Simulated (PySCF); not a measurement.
```xyz
9
charge 0, multiplicity 1
C     1.2461    0.8082    0.7007
C     0.6687   -0.2165    0.0801
Si   -1.2571   -0.2338   -0.2247
H     0.7383    1.6718    1.2267
H     2.2063    0.6213    1.0141
H     1.0668   -1.2189    0.1129
H    -1.7828   -1.4721    0.0468
H    -1.4226    0.3729   -1.6058
H    -1.7037    0.6175    0.7822
```

Geometry: a frame of a GFN2-xTB molecular-dynamics simulation, not a minimum.

What structure does this define?

Formula C₂H₆Si. As SMILES it reads `C=C[SiH3]`. It has no ring. Among its groups: alkene, Si–H bond. Coordination, clear cases only: 1 Si tetrahedral.

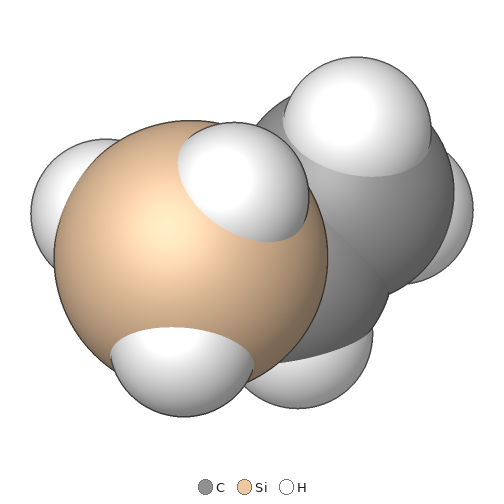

Timing: the PBE0/pcSseg-1 NMR shielding run behind this (9 atoms in its input) took 7.7 s of wall time on one thread (processor not recorded).
